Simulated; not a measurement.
Molecular dynamics of Ge$_{2}$H$_{5}$F (part 4 of 5)

The same run, continued: Ge$_{2}$H$_{5}$F; RKS BLYP-D4/def2-SVP. It belongs to a series of runs on one base structure; here: dynamics from the start.

Geometry of the input (Å):
```
Ge 0.0379  0.0299  0.0582
H  -0.3361  -0.3327  1.5278
H  1.5866  0.1143  -0.1063
Ge -1.1556  1.9965  -0.8099
H  -2.6895  1.7791  -0.7036
H  -0.7658  3.2525  0.0222
H  -0.7771  2.2403  -2.2957
F  -0.4834  -1.3498  -0.9324
```

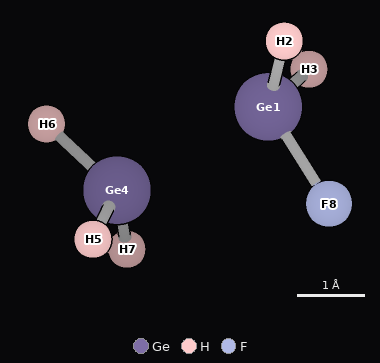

**Figure 1.** The geometry at step 97 of the log (ball-and-stick view, seen at a tilt; atoms are numbered from 1 in the order of the input).

## Trajectory as extended XYZ, continued
```
8
Properties=species:S:1:pos:R:3:forces:R:3 step=69 time_fs=34.5 energy=-115820.96824 temperature=984.6
Ge    0.1098   -0.0478    0.1347   -1.2028  -0.4298  -1.0998
H     0.3875   -0.9791    1.3477   -0.3299   0.2754   0.5102
H     1.5301    0.3603   -0.3171    0.3486   0.1310  -0.3001
Ge   -1.2248    2.0750   -0.8586    1.8292  -1.1494   1.3366
H    -2.6667    2.1329   -1.1683   -1.3296  -0.1341  -0.0993
H    -0.7657    3.2690    0.0224    0.0533   0.1083  -0.2951
H    -0.4132    1.7403   -2.1114    0.1757   0.4319  -0.4487
F    -0.5498   -1.3244   -1.0031    0.4555   0.7667   0.3961
8
Properties=species:S:1:pos:R:3:forces:R:3 step=71 time_fs=35.5 energy=-115820.91096 temperature=912.4
Ge    0.1113   -0.0483    0.1358   -1.7633  -0.4204  -1.2399
H     0.3635   -0.9834    1.3277   -0.2936   0.1384   0.7639
H     1.5056    0.3482   -0.2923    0.8829   0.2674  -0.4699
Ge   -1.2254    2.0762   -0.8592    2.8536  -1.2610   0.7210
H    -2.6548    2.0839   -1.1336   -1.7784  -0.1185  -0.1866
H    -0.7665    3.2739    0.0393   -0.0201  -0.0054  -0.4244
H    -0.4008    1.7604   -2.1938   -0.3525   0.6028   0.4498
F    -0.5515   -1.3252   -1.0039    0.4714   0.7967   0.3861
8
Properties=species:S:1:pos:R:3:forces:R:3 step=73 time_fs=36.5 energy=-115820.82158 temperature=798.6
Ge    0.1125   -0.0487    0.1368   -2.2071  -0.4073  -1.3562
H     0.3367   -0.9864    1.3151   -0.2651   0.0319   0.9568
H     1.4895    0.3386   -0.2720    1.3165   0.3657  -0.5905
Ge   -1.2257    2.0772   -0.8596    3.2465  -1.2721   0.2400
H    -2.6596    2.0337   -1.1006   -1.7959  -0.1177  -0.1860
H    -0.7676    3.2788    0.0521   -0.0884  -0.0854  -0.5191
H    -0.3917    1.7862   -2.2720   -0.6929   0.6664   1.0788
F    -0.5530   -1.3256   -1.0045    0.4864   0.8185   0.3762
8
Properties=species:S:1:pos:R:3:forces:R:3 step=75 time_fs=37.5 energy=-115820.76718 temperature=728.9
Ge    0.1135   -0.0493    0.1375   -2.3948  -0.3891  -1.4442
H     0.3073   -0.9890    1.3115   -0.2456  -0.0090   1.0458
H     1.4859    0.3324   -0.2572    1.5094   0.3866  -0.6227
Ge   -1.2256    2.0781   -0.8600    3.0220  -1.2619  -0.1253
H    -2.6814    1.9824   -1.0693   -1.3682  -0.0888  -0.1201
H    -0.7695    3.2829    0.0600   -0.1444  -0.1237  -0.5693
H    -0.3891    1.8183   -2.3400   -0.8799   0.6534   1.4673
F    -0.5543   -1.3256   -1.0049    0.5015   0.8326   0.3684
8
Properties=species:S:1:pos:R:3:forces:R:3 step=76 time_fs=38.0 energy=-115820.76110 temperature=720.9
Ge    0.1138   -0.0496    0.1378   -2.3684  -0.3769  -1.4761
H     0.2918   -0.9903    1.3135   -0.2382   0.0020   1.0430
H     1.4894    0.3307   -0.2521    1.4888   0.3613  -0.6000
Ge   -1.2254    2.0785   -0.8602    2.7452  -1.2692  -0.2689
H    -2.6975    1.9564   -1.0542   -1.0394  -0.0549  -0.0781
H    -0.7710    3.2845    0.0620   -0.1662  -0.1273  -0.5772
H    -0.3909    1.8367   -2.3690   -0.9309   0.6282   1.5913
F    -0.5548   -1.3255   -1.0050    0.5091   0.8368   0.3659
8
Properties=species:S:1:pos:R:3:forces:R:3 step=78 time_fs=39.0 energy=-115820.78202 temperature=747.3
Ge    0.1143   -0.0502    0.1383   -2.0958  -0.3451  -1.5108
H     0.2589   -0.9929    1.3248   -0.2239   0.0865   0.9430
H     1.5070    0.3298   -0.2460    1.2256   0.2463  -0.4863
Ge   -1.2247    2.0791   -0.8607    2.0482  -1.3251  -0.4912
H    -2.7363    1.9041   -1.0244   -0.3021   0.0497  -0.0045
H    -0.7751    3.2868    0.0617   -0.1969  -0.1075  -0.5610
H    -0.4012    1.8780   -2.4153   -0.9790   0.5559   1.7465
F    -0.5556   -1.3249   -1.0052    0.5240   0.8392   0.3643
8
Properties=species:S:1:pos:R:3:forces:R:3 step=80 time_fs=40.0 energy=-115820.82307 temperature=799.8
Ge    0.1145   -0.0509    0.1386   -1.6306  -0.3113  -1.4973
H     0.2240   -0.9946    1.3450   -0.2040   0.2348   0.7388
H     1.5361    0.3312   -0.2445    0.7596   0.0762  -0.3148
Ge   -1.2237    2.0796   -0.8612    1.3478  -1.4262  -0.6461
H    -2.7780    1.8524   -0.9946    0.3811   0.1832   0.0373
H    -0.7811    3.2881    0.0561   -0.2100  -0.0563  -0.5059
H    -0.4209    1.9246   -2.4449   -0.9818   0.4665   1.8213
F    -0.5562   -1.3238   -1.0051    0.5378   0.8331   0.3667
8
Properties=species:S:1:pos:R:3:forces:R:3 step=82 time_fs=41.0 energy=-115820.86475 temperature=853.6
Ge    0.1145   -0.0516    0.1387   -1.1161  -0.2850  -1.4319
H     0.1870   -0.9940    1.3723   -0.1733   0.4106   0.4734
H     1.5725    0.3334   -0.2460    0.2333  -0.1047  -0.1308
Ge   -1.2226    2.0798   -0.8618    0.7528  -1.5439  -0.7406
H    -2.8161    1.8024   -0.9645    0.9093   0.3184   0.0455
H    -0.7891    3.2889    0.0456   -0.2061   0.0220  -0.4157
H    -0.4500    1.9757   -2.4570   -0.9489   0.3652   1.8285
F    -0.5566   -1.3223   -1.0049    0.5489   0.8174   0.3716
8
Properties=species:S:1:pos:R:3:forces:R:3 step=84 time_fs=42.0 energy=-115820.90559 temperature=906.4
Ge    0.1143   -0.0523    0.1386   -0.6610  -0.2612  -1.3264
H     0.1485   -0.9896    1.4041   -0.1310   0.5778   0.1916
H     1.6111    0.3345   -0.2488   -0.2430  -0.2635   0.0330
Ge   -1.2213    2.0799   -0.8625    0.2782  -1.6541  -0.7572
H    -2.8457    1.7554   -0.9339    1.2653   0.4368   0.0295
H    -0.7991    3.2899    0.0312   -0.1893   0.1192  -0.2970
H    -0.4881    2.0302   -2.4518   -0.8751   0.2539   1.7499
F    -0.5566   -1.3204   -1.0044    0.5559   0.7912   0.3766
8
Properties=species:S:1:pos:R:3:forces:R:3 step=86 time_fs=43.0 energy=-115820.95374 temperature=968.6
Ge    0.1141   -0.0531    0.1383   -0.3150  -0.2229  -1.2033
H     0.1086   -0.9796    1.4378   -0.0802   0.7117  -0.0718
H     1.6475    0.3332   -0.2513   -0.6172  -0.3859   0.1624
Ge   -1.2200    2.0797   -0.8633   -0.1044  -1.7454  -0.6530
H    -2.8632    1.7126   -0.9031    1.4739   0.5310  -0.0001
H    -0.8109    3.2921    0.0140   -0.1660   0.2208  -0.1607
H    -0.5345    2.0872   -2.4298   -0.7484   0.1369   1.5471
F    -0.5563   -1.3181   -1.0038    0.5574   0.7538   0.3793
8
Properties=species:S:1:pos:R:3:forces:R:3 step=88 time_fs=44.0 energy=-115821.01300 temperature=1044.8
Ge    0.1138   -0.0539    0.1378   -0.0819  -0.1537  -1.0840
H     0.0681   -0.9628    1.4708   -0.0256   0.8007  -0.2963
H     1.6780    0.3281   -0.2523   -0.8818  -0.4712   0.2564
Ge   -1.2188    2.0793   -0.8642   -0.4335  -1.8156  -0.3592
H    -2.8667    1.6748   -0.8723    1.5656   0.5995  -0.0352
H    -0.8242    3.2963   -0.0048   -0.1434   0.3090  -0.0193
H    -0.5881    2.1455   -2.3932   -0.5514   0.0263   1.1598
F    -0.5558   -1.3155   -1.0030    0.5521   0.7050   0.3778
8
Properties=species:S:1:pos:R:3:forces:R:3 step=90 time_fs=45.0 energy=-115821.07329 temperature=1122.0
Ge    0.1135   -0.0547    0.1372    0.0571  -0.0508  -0.9817
H     0.0272   -0.9384    1.5010    0.0277   0.8417  -0.4706
H     1.7002    0.3186   -0.2508   -1.0455  -0.5236   0.3187
Ge   -1.2175    2.0787   -0.8651   -0.7313  -1.8648   0.2047
H    -2.8553    1.6428   -0.8418    1.5483   0.6387  -0.0696
H    -0.8390    3.3035   -0.0238   -0.1270   0.3659   0.1147
H    -0.6469    2.2040   -2.3456   -0.2684  -0.0519   0.5128
F    -0.5550   -1.3124   -1.0020    0.5390   0.6448   0.3709
8
Properties=species:S:1:pos:R:3:forces:R:3 step=91 time_fs=45.5 energy=-115821.09706 temperature=1152.4
Ge    0.1133   -0.0552    0.1369    0.0975   0.0119  -0.9392
H     0.0069   -0.9232    1.5145    0.0524   0.8445  -0.5365
H     1.7076    0.3120   -0.2490   -1.0922  -0.5387   0.3393
Ge   -1.2170    2.0783   -0.8656   -0.8633  -1.8837   0.6013
H    -2.8440    1.6291   -0.8268    1.4951   0.6448  -0.0848
H    -0.8468    3.3084   -0.0329   -0.1222   0.3776   0.1752
H    -0.6775    2.2331   -2.3195   -0.0967  -0.0667   0.0795
F    -0.5545   -1.3108   -1.0014    0.5294   0.6104   0.3652
8
Properties=species:S:1:pos:R:3:forces:R:3 step=93 time_fs=46.5 energy=-115821.12009 temperature=1182.1
Ge    0.1130   -0.0560    0.1361    0.1280   0.1567  -0.8755
H    -0.0334   -0.8867    1.5375    0.0949   0.8163  -0.6234
H     1.7145    0.2949   -0.2428   -1.1185  -0.5489   0.3609
Ge   -1.2159    2.0772   -0.8664   -1.0484  -1.9154   1.5782
H    -2.8109    1.6062   -0.7975    1.2861   0.6228  -0.1071
H    -0.8634    3.3209   -0.0498   -0.1192   0.3603   0.2761
H    -0.7388    2.2909   -2.2680    0.2738  -0.0254  -0.9586
F    -0.5533   -1.3073   -1.0001    0.5033   0.5336   0.3494
8
Properties=species:S:1:pos:R:3:forces:R:3 step=95 time_fs=47.5 energy=-115821.11697 temperature=1178.9
Ge    0.1127   -0.0568    0.1352    0.0949   0.3221  -0.8421
H    -0.0728   -0.8425    1.5546    0.1245   0.7475  -0.6484
H     1.7108    0.2726   -0.2332   -1.0542  -0.5338   0.3576
Ge   -1.2150    2.0760   -0.8671   -1.0164  -1.9171   2.5771
H    -2.7655    1.5893   -0.7691    0.9169   0.5429  -0.1125
H    -0.8810    3.3368   -0.0641   -0.1226   0.2861   0.3426
H    -0.7976    2.3486   -2.2257    0.5889   0.1055  -2.0024
F    -0.5518   -1.3035   -0.9987    0.4680   0.4467   0.3282
8
Properties=species:S:1:pos:R:3:forces:R:3 step=97 time_fs=48.5 energy=-115821.12705 temperature=1192.6
Ge    0.1125   -0.0576    0.1342   -0.0049   0.5005  -0.8384
H    -0.1109   -0.7911    1.5655    0.1373   0.6443  -0.6116
H     1.6970    0.2451   -0.2202   -0.8929  -0.4946   0.3292
Ge   -1.2142    2.0745   -0.8674   -0.6232  -1.7893   3.1704
H    -2.7115    1.5776   -0.7418    0.3631   0.3897  -0.0934
H    -0.8999    3.3554   -0.0751   -0.1273   0.1614   0.3694
H    -0.8508    2.4072   -2.2023    0.7250   0.2368  -2.6277
F    -0.5501   -1.2995   -0.9971    0.4229   0.3513   0.3021
8
Properties=species:S:1:pos:R:3:forces:R:3 step=99 time_fs=49.5 energy=-115821.17882 temperature=1258.5
Ge    0.1122   -0.0583    0.1331   -0.1836   0.6844  -0.8598
H    -0.1478   -0.7335    1.5706    0.1297   0.5146  -0.5155
H     1.6747    0.2130   -0.2041   -0.6218  -0.4326   0.2748
Ge   -1.2135    2.0727   -0.8672    0.1621  -1.3968   3.0278
H    -2.6541    1.5695   -0.7154   -0.3680   0.1571  -0.0442
H    -0.9200    3.3755   -0.0826   -0.1279   0.0018   0.3573
H    -0.8973    2.4680   -2.2036    0.6416   0.2228  -2.5119
F    -0.5482   -1.2953   -0.9953    0.3680   0.2487   0.2715
8
Properties=species:S:1:pos:R:3:forces:R:3 step=101 time_fs=50.5 energy=-115821.23628 temperature=1331.2
Ge    0.1119   -0.0589    0.1318   -0.4563   0.8671  -0.8995
H    -0.1835   -0.6711    1.5708    0.0997   0.3677  -0.3655
H     1.6466    0.1767   -0.1853   -0.2275  -0.3513   0.1944
Ge   -1.2127    2.0708   -0.8667    1.1618  -0.7216   2.2381
H    -2.6003    1.5628   -0.6894   -1.1896  -0.1311   0.0332
H    -0.9413    3.3956   -0.0868   -0.1210  -0.1718   0.3148
H    -0.9377    2.5308   -2.2285    0.4297   0.0003  -1.7523
F    -0.5461   -1.2910   -0.9934    0.3032   0.1406   0.2368
8
Properties=species:S:1:pos:R:3:forces:R:3 step=103 time_fs=51.5 energy=-115821.23922 temperature=1334.9
Ge    0.1116   -0.0594    0.1305   -0.8196   1.0442  -0.9490
H    -0.2182   -0.6051    1.5675    0.0477   0.2154  -0.1739
H     1.6164    0.1370   -0.1647    0.2822  -0.2608   0.0940
Ge   -1.2119    2.0687   -0.8659    2.0497   0.0620   1.2113
H    -2.5579    1.5550   -0.6630   -1.9012  -0.4020   0.1173
H    -0.9637    3.4141   -0.0879   -0.1053  -0.3370   0.2557
H    -0.9739    2.5935   -2.2700    0.2173  -0.3503  -0.7534
F    -0.5438   -1.2866   -0.9913    0.2292   0.0284   0.1981
8
Properties=species:S:1:pos:R:3:forces:R:3 step=104 time_fs=52.0 energy=-115821.21559 temperature=1304.9
Ge    0.1113   -0.0596    0.1297   -1.0216   1.1305  -0.9746
H    -0.2354   -0.5713    1.5652    0.0151   0.1421  -0.0702
H     1.6019    0.1162   -0.1540    0.5639  -0.2175   0.0415
Ge   -1.2113    2.0677   -0.8654    2.3461   0.4144   0.7344
H    -2.5431    1.5498   -0.6495   -2.1332  -0.4976   0.1484
H    -0.9754    3.4222   -0.0875   -0.0942  -0.4100   0.2247
H    -0.9911    2.6238   -2.2941    0.1348  -0.5329  -0.2815
F    -0.5426   -1.2844   -0.9903    0.1891  -0.0289   0.1773
8
Properties=species:S:1:pos:R:3:forces:R:3 step=106 time_fs=53.0 energy=-115821.14278 temperature=1212.1
Ge    0.1108   -0.0599    0.1282   -1.4042   1.3005  -1.0207
H    -0.2696   -0.5027    1.5601   -0.0556   0.0107   0.1291
H     1.5778    0.0731   -0.1325    1.1078  -0.1483  -0.0510
Ge   -1.2100    2.0657   -0.8644    2.5133   0.9151  -0.0077
H    -2.5290    1.5356   -0.6213   -2.2259  -0.5523   0.1583
H    -0.9992    3.4354   -0.0851   -0.0662  -0.5273   0.1686
H    -1.0248    2.6803   -2.3433    0.0264  -0.8537   0.4905
F    -0.5402   -1.2800   -0.9881    0.1043  -0.1447   0.1328
8
Properties=species:S:1:pos:R:3:forces:R:3 step=108 time_fs=54.0 energy=-115821.07574 temperature=1126.2
Ge    0.1101   -0.0600    0.1265   -1.6401   1.4672  -1.0478
H    -0.3044   -0.4340    1.5563   -0.1178  -0.0903   0.2792
H     1.5642    0.0286   -0.1113    1.4893  -0.1139  -0.1011
Ge   -1.2084    2.0639   -0.8634    2.1284   1.0938  -0.4300
H    -2.5360    1.5163   -0.5917   -1.8256  -0.4142   0.0797
H    -1.0237    3.4436   -0.0812   -0.0314  -0.5974   0.1289
H    -1.0581    2.7286   -2.3880   -0.0183  -1.0842   1.0063
F    -0.5377   -1.2757   -0.9858    0.0155  -0.2611   0.0848
8
Properties=species:S:1:pos:R:3:forces:R:3 step=110 time_fs=55.0 energy=-115821.03647 temperature=1075.4
Ge    0.1091   -0.0599    0.1247   -1.6038   1.6214  -1.0348
H    -0.3404   -0.3662    1.5552   -0.1512  -0.1580   0.3396
H     1.5646   -0.0171   -0.0911    1.5605  -0.1092  -0.0900
Ge   -1.2064    2.0621   -0.8625    1.4040   1.0163  -0.5966
H    -2.5603    1.4931   -0.5613   -1.1244  -0.1542  -0.0667
H    -1.0485    3.4460   -0.0760    0.0089  -0.6160   0.1115
H    -1.0916    2.7665   -2.4231   -0.0198  -1.2236   1.3038
F    -0.5353   -1.2715   -0.9835   -0.0743  -0.3766   0.0332
8
Properties=species:S:1:pos:R:3:forces:R:3 step=112 time_fs=56.0 energy=-115821.01783 temperature=1051.0
Ge    0.1080   -0.0596    0.1227   -1.2734   1.7480  -0.9579
H    -0.3777   -0.2999    1.5571   -0.1400  -0.2014   0.2922
H     1.5798   -0.0637   -0.0718    1.2817  -0.1088  -0.0255
Ge   -1.2043    2.0605   -0.8616    0.6099   0.8066  -0.6186
H    -2.5953    1.4684   -0.5316   -0.3746   0.1230  -0.2316
H    -1.0732    3.4426   -0.0697    0.0534  -0.5866   0.1173
H    -1.1253    2.7928   -2.4459    0.0049  -1.2909   1.4462
F    -0.5328   -1.2675   -0.9812   -0.1620  -0.4899  -0.0223
8
Properties=species:S:1:pos:R:3:forces:R:3 step=114 time_fs=57.0 energy=-115821.00210 temperature=1030.6
Ge    0.1067   -0.0591    0.1206   -0.7522   1.8390  -0.8035
H    -0.4163   -0.2355    1.5619   -0.0813  -0.2363   0.1507
H     1.6071   -0.1115   -0.0526    0.7529  -0.0845   0.0628
Ge   -1.2021    2.0591   -0.8608   -0.0790   0.5610  -0.5885
H    -2.6340    1.4449   -0.5041    0.2604   0.3470  -0.3748
H    -1.0974    3.4336   -0.0622    0.1004  -0.5167   0.1437
H    -1.1589    2.8068   -2.4549    0.0444  -1.3092   1.4911
F    -0.5305   -1.2638   -0.9789   -0.2456  -0.6003  -0.0815
8
Properties=species:S:1:pos:R:3:forces:R:3 step=116 time_fs=58.0 energy=-115820.97821 temperature=999.9
Ge    0.1053   -0.0583    0.1184   -0.1940   1.8979  -0.5804
H    -0.4557   -0.1733    1.5680    0.0142  -0.2770  -0.0464
H     1.6415   -0.1600   -0.0329    0.1410  -0.0255   0.1432
Ge   -1.1999    2.0576   -0.8601   -0.6066   0.3196  -0.5463
H    -2.6703    1.4246   -0.4801    0.7289   0.4956  -0.4792
H    -1.1207    3.4197   -0.0534    0.1484  -0.4138   0.1877
H    -1.1921    2.8083   -2.4496    0.0924  -1.2901   1.4655
F    -0.5282   -1.2604   -0.9767   -0.3243  -0.7068  -0.1440
8
Properties=species:S:1:pos:R:3:forces:R:3 step=118 time_fs=59.0 energy=-115820.94890 temperature=962.3
Ge    0.1038   -0.0573    0.1162    0.2833   1.9379  -0.3179
H    -0.4950   -0.1138    1.5737    0.1286  -0.3306  -0.2532
H     1.6774   -0.2087   -0.0118   -0.4155   0.0610   0.1976
Ge   -1.1978    2.0563   -0.8594   -0.9822   0.0818  -0.4803
H    -2.6997    1.4091   -0.4607    1.0427   0.5753  -0.5445
H    -1.1425    3.4018   -0.0428    0.1957  -0.2871   0.2446
H    -1.2244    2.7974   -2.4304    0.1447  -1.2297   1.3626
F    -0.5261   -1.2573   -0.9745   -0.3973  -0.8085  -0.2089
8
Properties=species:S:1:pos:R:3:forces:R:3 step=119 time_fs=59.5 energy=-115820.93571 temperature=945.4
Ge    0.1031   -0.0566    0.1150    0.4732   1.9558  -0.1838
H    -0.5142   -0.0852    1.5758    0.1870  -0.3624  -0.3480
H     1.6941   -0.2329   -0.0006   -0.6485   0.1098   0.2137
Ge   -1.1968    2.0556   -0.8591   -1.1214  -0.0414  -0.4246
H    -2.7108    1.4033   -0.4530    1.1518   0.5941  -0.5645
H    -1.1527    3.3918   -0.0367    0.2186  -0.2192   0.2753
H    -1.2401    2.7875   -2.4158    0.1708  -1.1799   1.2737
F    -0.5252   -1.2559   -0.9734   -0.4315  -0.8569  -0.2417
8
Properties=species:S:1:pos:R:3:forces:R:3 step=121 time_fs=60.5 energy=-115820.91884 temperature=923.7
Ge    0.1017   -0.0552    0.1127    0.7499   1.9948   0.0688
H    -0.5512   -0.0307    1.5772    0.2969  -0.4328  -0.5041
H     1.7224   -0.2804    0.0234   -1.0100   0.2101   0.2260
Ge   -1.1949    2.0542   -0.8586   -1.3166  -0.3108  -0.2264
H    -2.7246    1.3961   -0.4415    1.2946   0.5992  -0.5834
H    -1.1716    3.3703   -0.0223    0.2621  -0.0852   0.3335
H    -1.2701    2.7595   -2.3777    0.2186  -1.0275   0.9922
F    -0.5234   -1.2535   -0.9714   -0.4955  -0.9477  -0.3066
8
Properties=species:S:1:pos:R:3:forces:R:3 step=123 time_fs=61.5 energy=-115820.91551 temperature=919.1
Ge    0.1005   -0.0535    0.1104    0.9054   2.0389   0.2816
H    -0.5854    0.0196    1.5738    0.3888  -0.5074  -0.6051
H     1.7412   -0.3259    0.0495   -1.2400   0.3060   0.2177
Ge   -1.1932    2.0528   -0.8580   -1.4039  -0.6269   0.1561
H    -2.7260    1.3946   -0.4356    1.3503   0.5674  -0.5763
H    -1.1879    3.3479   -0.0048    0.3024   0.0314   0.3758
H    -1.2981    2.7216   -2.3303    0.2500  -0.7813   0.5187
F    -0.5219   -1.2515   -0.9696   -0.5530  -1.0281  -0.3685
8
Properties=species:S:1:pos:R:3:forces:R:3 step=125 time_fs=62.5 energy=-115820.91368 temperature=916.2
Ge    0.0993   -0.0516    0.1081    0.9672   2.0800   0.4418
H    -0.6158    0.0651    1.5647    0.4554  -0.5798  -0.6453
H     1.7482   -0.3685    0.0778   -1.3555   0.3914   0.1955
Ge   -1.1917    2.0513   -0.8575   -1.3639  -0.9878   0.7887
H    -2.7146    1.3985   -0.4352    1.3127   0.4963  -0.5394
H    -1.2014    3.3259    0.0163    0.3393   0.1154   0.3876
H    -1.3236    2.6763   -2.2781    0.2487  -0.4205  -0.2045
F    -0.5207   -1.2501   -0.9679   -0.6038  -1.0951  -0.4244
```

Run time: the BLYP-D4/def2-SVP dynamics run behind this (8 atoms in its input) took 2.1 min of wall time on 4 threads of Arm Neoverse V2, with a peak memory of 0.15 GiB. The command was `dft run input.yaml --threads 4 --pin off --max-ram 5120MiB --backend cpu --events-out ev --progress --plain --runs-dir out`. The host was shared, so the time is rough. The program was a development build.
